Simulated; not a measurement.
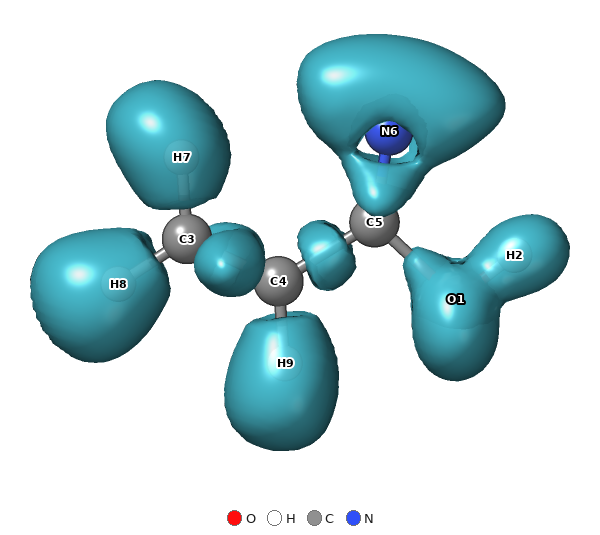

Figure 1: C3H4NO (charge −1). Isosurface of the electron localisation function at 0.75 (cyan), seen across its widest extent. Only the valence region is drawn (cores and ρ < 0.01 e/Å³ removed).

Geometry: PBE0-D4/def2-TZVPD; the highest occupied orbital lies above zero, a sign that basis and functional describe the outermost electron poorly.

Level of theory: RKS PBE0-D4/def2-TZVPPD.

```yaml
atoms:
  - { symbol: O, position_ang: [-1.3521, -0.0156, -1.5472] }
  - { symbol: H, position_ang: [-1.7632, -0.8215, -1.8831] }
  - { symbol: C, position_ang: [1.0611, 0.4286, 1.1440] }
  - { symbol: C, position_ang: [0.1998, 0.5506, 0.1369] }
  - { symbol: C, position_ang: [-0.5077, -0.6075, -0.4796] }
  - { symbol: N, position_ang: [-0.4572, -1.8028, -0.2210] }
  - { symbol: H, position_ang: [1.2667, -0.5607, 1.5446] }
  - { symbol: H, position_ang: [1.5635, 1.2894, 1.5754] }
  - { symbol: H, position_ang: [-0.0109, 1.5397, -0.2700] }
```

> What do the ELF domains correspond to?

The surface consists of two regions between bonded C–C atoms (shared pairs), three regions around hydrogen nuclei, one region on N in which the atom's valence shell and bonds are merged and one joined region spread over several atoms (H, O), in which their bonds and any lone pairs are merged. Profiles from the grid: C–N (1.22 Å): the ELF peaks at about 0.90 between the atoms: a multiple bond. C–C (1.33 Å): the ELF peaks at about 0.95 between the atoms (a multiple bond).

Run time: the PBE0-D4/def2-TZVPPD run behind this (9 atoms in its input) took 2.8 s on 4 threads of Arm Neoverse V1. The command was `dft run in.yaml --threads 4 --pin off --events-out ev --progress --plain --max-ram 9574MiB`. The host was shared, and the program was a development build.
